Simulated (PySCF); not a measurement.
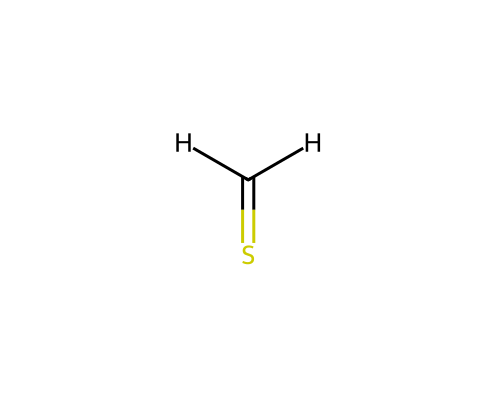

Simulated data, not a measurement (program: PySCF).

Skeletal drawing of a molecule.

### Transcribe the drawing into SMILES.

C=S

### Give the formula, hydrogens included.

CH2S.

### An optimisation with PBE0-D3(BJ)/def2-SVP gave a structure of which point group?

C2v.

The PBE0-D3(BJ)/def2-SVP geometry optimisation behind this (4 atoms in its input) needed 4.6 s (wall time) on one thread (processor not recorded).
